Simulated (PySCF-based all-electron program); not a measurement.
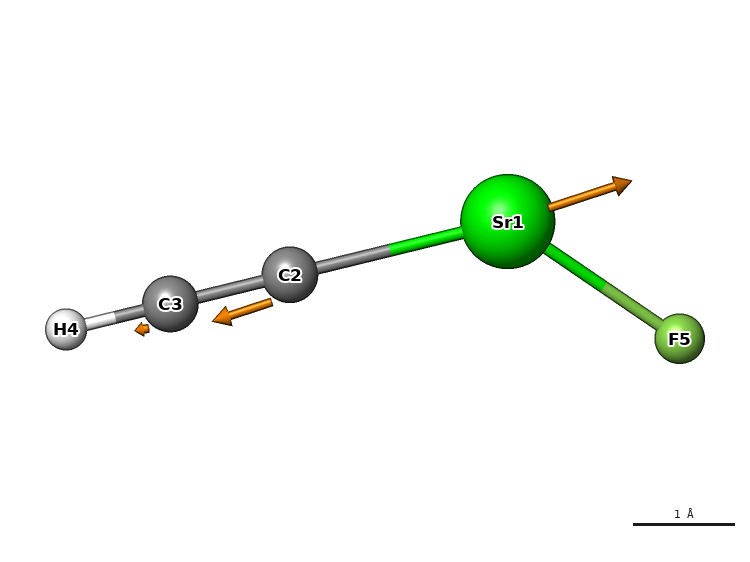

Arrows show the forces on the atoms, 0.3 Å of arrow for 1 eV/Å; forces under a tenth of the largest aren't drawn. Level of theory: PBE, all-electron, scalar-relativistic (Koelling-Harmon), large uncontracted Gaussian sets (PySCF-based all-electron program).

Q: On which atom is the force largest, and how large is it?

A: On Sr1: 2.94 eV/Å.

Q: Along which bond is the force strongest?

A: Sr1–C2, now 2.232 Å: the forces push its atoms apart, so a first step downhill lengthens it.

List the force components in the frame of the picture (x right, y up, z towards the viewer), in eV/Å.

```tsv
atom	Fx	Fy	Fz
Sr1	2.79	0.92	−0.21
C2	−2.00	−0.66	0.15
C3	−0.49	−0.09	0.05
H4	−0.26	−0.06	0.03
F5	−0.03	−0.11	−0.02
```
